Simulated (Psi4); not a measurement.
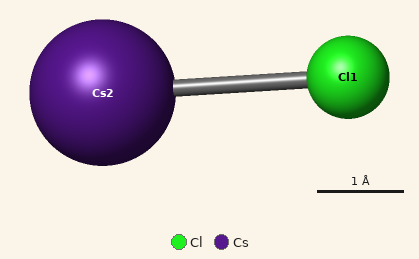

Figure 1. The structure (ball-and-stick view, seen at a tilt; atoms are numbered from 1 in the order of the input). Sticks mark near contacts. Bond lengths as drawn: Cl–Cs 2.91 Å.

Run report: CsCl, property calculation

The run: property calculation of CsCl, SMILES [Cl][Cs]. Method and program: M06-2X/def2-QZVPD, RKS, core potentials def2 (Psi4 1.11).

### The input (clcs.dat)
```
memory 1600 MB

molecule geom {
  0 1
  Cl     0.000000     0.000000     0.000000
  Cs     0.000000     0.000000     2.906272
  units angstrom
  symmetry c1
}

set basis def2-QZVPD
set reference rks
set puream true
set scf_type pk
set dft_radial_points 99
set dft_spherical_points 590

E, wfn = energy('m06-2x', return_wfn=True)
oeprop(wfn, 'DIPOLE', 'QUADRUPOLE', 'MULLIKEN_CHARGES', 'LOWDIN_CHARGES')
```

Machine: 1 thread of Intel Xeon (Sapphire Rapids), 16 GiB of memory available, shared host.

Run as:
```bash
psi4 clcs.dat clcs.out -n 1
```

### Output
```
Psi4 1.11 release

   => Loading Basis Set <=

    Name: DEF2-QZVPD
    Role: ORBITAL
    Keyword: BASIS

    !!!  WARNING: ECP capability is in beta. Please check occupations closely.  !!!

         ---------------------------------------------------------
                                   SCF
                              RKS Reference
                        1 Threads,   1525 MiB Core
         ---------------------------------------------------------

  ==> Geometry <==

    Molecular point group: c1
    Full point group: C_inf_v

    Geometry (in Angstrom), charge = 0, multiplicity = 1:

       Center              X                  Y                   Z               Mass
    ------------   -----------------  -----------------  -----------------  -----------------
         CL           0.000000000000     0.000000000000    -2.300884548728    34.968852682000
         CS           0.000000000000     0.000000000000     0.605387451272   132.905451961000

  Running in c1 symmetry.

  Rotational constants: A = ************  B =      0.07209  C =      0.07209 [cm^-1]
  Rotational constants: A = ************  B =   2161.24863  C =   2161.24863 [MHz]
  Nuclear repulsion =   27.858408721726676

  Charge       = 0
  Multiplicity = 1
  Electrons    = 26
  Nalpha       = 13
  Nbeta        = 13

  ==> Algorithm <==

  SCF Algorithm Type is PK.
  DIIS enabled.
  MOM disabled.
  Fractional occupation disabled.
  Guess Type is SAD.
  Energy threshold   = 1.00e-06
  Density threshold  = 1.00e-06
  Integral threshold = 1.00e-12

  ==> Primary Basis <==

  Basis Set: DEF2-QZVPD
    Blend: DEF2-QZVPD
    Number of shells: 41
    Number of basis functions: 127
    Number of Cartesian functions: 151
    Spherical Harmonics?: true
    Max angular momentum: 4

  Core potential: DEF2-QZVPD
    Number of shells: 4
    Number of ECP primitives: 10
    Number of ECP core electrons: 46
    Max angular momentum: 3

  ==> DFT Potential <==

   => LibXC <=

    Version 7.1.2

   => Composite Functional: M06-2X <=

    Deriv               =              1
    GGA                 =           TRUE
    Meta                =           TRUE

    Exchange Hybrid     =           TRUE
    MP2 Hybrid          =          FALSE

   => Exchange Functionals <=

    1.0000   XC_HYB_MGGA_X_M06_2X

   => Exact (HF) Exchange <=

    0.5400               HF

   => Correlation Functionals <=

    1.0000   XC_MGGA_C_M06_2X

   => LibXC Density Thresholds  <==

    XC_MGGA_C_M06_2X:  1.00E-12
    XC_HYB_MGGA_X_M06_2X:  1.00E-15

   => Molecular Quadrature <=

    Radial Scheme          =       TREUTLER
    Pruning Scheme         =           NONE
    Nuclear Scheme         =       TREUTLER

    Blocking Scheme        =         OCTREE
    BS radius alpha        =              1
    Pruning alpha          =              1
    Radial Points          =             99
    Spherical Points       =            590
    Total Points           =         112079
    Total Blocks           =           1047
    Max Points             =            256
    Max Functions          =            127
    Weights Tolerance      =       1.00E-15

  ==> Integral Setup <==

  Using in-core PK algorithm.
   Calculation information:
      Number of atoms:                   2
      Number of AO shells:              41
      Number of primitives:             65
      Number of atomic orbitals:       151
      Number of basis functions:       127

      Integral cutoff                 1.00e-12
      Number of threads:                 1

  Performing in-core PK
  Using 66072512 doubles for integral storage.
  We computed 363218 shell quartets total.
  Whereas there are 371091 unique shell quartets.

  ==> DiskJK: Disk-Based J/K Matrices <==

    J tasked:                  Yes
    K tasked:                  Yes
    wK tasked:                  No
    Memory [MiB]:             1029
    Schwarz Cutoff:          1E-12

  Cached 14.3% of DFT collocation blocks in 0.109 [GiB].

  Minimum eigenvalue in the overlap matrix is 9.8926401568E-04.
  Reciprocal condition number of the overlap matrix is 1.8359177002E-04.
    Using symmetric orthogonalization.

  ==> Pre-Iterations <==

  SCF Guess: Superposition of Atomic Densities via on-the-fly atomic UHF (no occupation information).

   -------------------------
    Irrep   Nso     Nmo
   -------------------------
     A        127     127
   -------------------------
    Total     127     127
   -------------------------

  ==> Iterations <==

                        Total Energy        Delta E     RMS |[F,P]|

   @RKS iter SAD:  -479.70797378274619   -4.79708e+02   0.00000e+00
   @RKS iter   1:  -480.30625468288366   -5.98281e-01   3.38482e-03 DIIS/ADIIS
   @RKS iter   2:  -480.32460002889422   -1.83453e-02   3.03663e-03 DIIS/ADIIS
   @RKS iter   3:  -480.38975544514130   -6.51554e-02   1.96696e-04 DIIS/ADIIS
   @RKS iter   4:  -480.39015185023646   -3.96405e-04   4.16359e-05 DIIS
   @RKS iter   5:  -480.39016826453854   -1.64143e-05   1.71152e-05 DIIS
   @RKS iter   6:  -480.39017079795599   -2.53342e-06   1.65778e-06 DIIS
   @RKS iter   7:  -480.39017090727151   -1.09316e-07   4.98210e-07 DIIS
  Energy and wave function converged.

  ==> Post-Iterations <==

   Electrons on quadrature grid:
      Ntotal   =   26.0000003675 ; deviation = 3.675e-07

    Orbital Energies [Eh]
    ---------------------

    Doubly Occupied:

       1A   -102.503120     2A     -9.659524     3A     -7.381017
       4A     -7.380970     5A     -7.380970     6A     -1.132412
       7A     -0.763818     8A     -0.588327     9A     -0.588327
      10A     -0.579287    11A     -0.270894    12A     -0.269472
      13A     -0.269472

    Virtual:

      14A     -0.040066    15A     -0.007309    16A     -0.007309
      17A     -0.000678    18A      0.015455    19A      0.015499
      20A      0.015902    21A      0.023385    22A      0.023385
      23A      0.029390    24A      0.039063    25A      0.039063
      26A      0.042863    27A      0.048331    28A      0.048398
      29A      0.068724    30A      0.068724    31A      0.082900
      32A      0.090373    33A      0.097969    34A      0.097969
      35A      0.099965    36A      0.155808    37A      0.155808
      38A      0.157321    39A      0.157339    40A      0.175269
      41A      0.242608    42A      0.246950    43A      0.246955
      44A      0.273873    45A      0.273873    46A      0.302226
      47A      0.340748    48A      0.340748    49A      0.357125
      50A      0.398304    51A      0.398304    52A      0.418793
      53A      0.557118    54A      0.609879    55A      0.609941
      56A      0.624642    57A      0.624642    58A      0.695041
      59A      0.695043    60A      0.715404    61A      0.715404
      62A      0.715577    63A      0.753767    64A      0.775083
      65A      0.983449    66A      0.983449    67A      0.989124
      68A      0.989129    69A      0.990363    70A      0.990363
      71A      1.050056    72A      1.305305    73A      1.305305
      74A      1.375768    75A      1.445617    76A      1.445719
      77A      1.452507    78A      1.452507    79A      1.481580
      80A      1.481831    81A      1.498932    82A      1.498932
      83A      1.511750    84A      1.511750    85A      1.516693
      86A      1.690523    87A      2.412419    88A      3.500220
      89A      3.500526    90A      3.529804    91A      3.529804
      92A      3.571890    93A      3.680432    94A      3.680432
      95A      3.682398    96A      3.682844    97A      3.686539
      98A      3.686539    99A      3.688023   100A      3.690512
     101A      3.690989   102A      4.007472   103A      4.007590
     104A      4.009511   105A      4.009511   106A      4.032713
     107A      4.032713   108A      4.104533   109A      4.128794
     110A      4.128794   111A      4.172393   112A      8.538344
     113A      8.672518   114A      8.672518   115A     10.118354
     116A     10.894374   117A     10.894424   118A     10.917342
     119A     10.917342   120A     10.995414   121A     19.944654
     122A     28.681728   123A     42.189955   124A     42.189955
     125A     42.196840   126A     98.470827   127A    524.286094

    Final Occupation by Irrep:
              A
    DOCC [    13 ]
    NA   [    13 ]
    NB   [    13 ]

  @RKS Final Energy:  -480.39017090727151

   => Energetics <=

    Nuclear Repulsion Energy =             27.8584087217266756
    One-Electron Energy =                -726.8638540328810222
    Two-Electron Energy =                 233.5859690507384698
    DFT Exchange-Correlation Energy =     -14.9706946468556943
    Empirical Dispersion Energy =           0.0000000000000000
    VV10 Nonlocal Energy =                  0.0000000000000000
    Total Energy =                       -480.3901709072715107

Computation Completed

Properties will be evaluated at   0.000000,   0.000000,   0.000000 [a0]

Properties computed using the SCF density matrix

 Multipole Moments:

 ------------------------------------------------------------------------------------
     Multipole            Electronic (a.u.)      Nuclear  (a.u.)        Total (a.u.)
 ------------------------------------------------------------------------------------

 L = 1.  Multiply by 2.5417464519 to convert [e a0] to [Debye]
 Dipole X            :         -0.0000000            0.0000000           -0.0000000
 Dipole Y            :         -0.0000000            0.0000000           -0.0000000
 Dipole Z            :         67.6575729          -63.6205596            4.0370133
 Magnitude           :                                                    4.0370133

 ------------------------------------------------------------------------------------

	total time  =         11 seconds =       0.18 minutes

Properties will be evaluated at   0.000000,   0.000000,   0.000000 [a0]
OEProp: No title given, name of density matrix used for the following properties is 'SCF density'

 Multipole Moments:

 ------------------------------------------------------------------------------------
     Multipole            Electronic (a.u.)      Nuclear  (a.u.)        Total (a.u.)
 ------------------------------------------------------------------------------------

 L = 1.  Multiply by 2.5417464519 to convert [e a0] to [Debye]
 Dipole X            :         -0.0000000            0.0000000           -0.0000000
 Dipole Y            :         -0.0000000            0.0000000           -0.0000000
 Dipole Z            :         67.6575729          -63.6205596            4.0370133
 Magnitude           :                                                    4.0370133

 L = 2.  Multiply by 1.3450342976 to convert [e a0^2] to [Debye ang]
 Quadrupole XX       :        -24.7810015            0.0000000          -24.7810015
 Quadrupole XY       :         -0.0000000            0.0000000           -0.0000000
 Quadrupole XZ       :          0.0000000            0.0000000            0.0000000
 Quadrupole YY       :        -24.7810016            0.0000000          -24.7810016
 Quadrupole YZ       :          0.0000001            0.0000000            0.0000001
 Quadrupole ZZ       :       -371.2799976          333.1718877          -38.1081100
 Traceless XX        :        115.4996654         -111.0572959            4.4423695
 Traceless YY        :        115.4996654         -111.0572959            4.4423695
 Traceless ZZ        :       -230.9993307          222.1145918           -8.8847389

 ------------------------------------------------------------------------------------
  Mulliken Charges: (a.u.)
   Center  Symbol    Alpha    Beta     Spin     Total
       1    CL     8.92668  8.92668  0.00000 -0.85336
       2    CS     4.07332  4.07332  0.00000  0.85336

   Total alpha = 13.00000, Total beta = 13.00000, Total charge = -0.00000

  Lowdin Charges: (a.u.)
   Center  Symbol    Alpha    Beta     Spin     Total
       1    CL     8.91554  8.91554  0.00000 -0.83108
       2    CS     4.08446  4.08446  0.00000  0.83108

  Total alpha = 13.00000, Total beta = 13.00000, Total charge = -0.00000

    Psi4 run time: 0:00:10.73
```

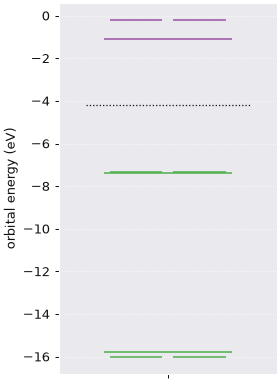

Figure 2. Orbital energies near the frontier; the dotted line parts filled from empty levels, and levels within 0.02 eV of each other stand side by side. Highest filled −7.33 eV, lowest empty −1.09 eV, 6.24 eV apart.

### Key numbers

```tsv
quantity	value
outcome	converged
total energy	−480.390171 hartree
basis functions	127
HOMO	−7.33 eV
LUMO	−1.09 eV
dipole moment	10.26 D
wall time	12 s
peak memory	0.91 GiB
```
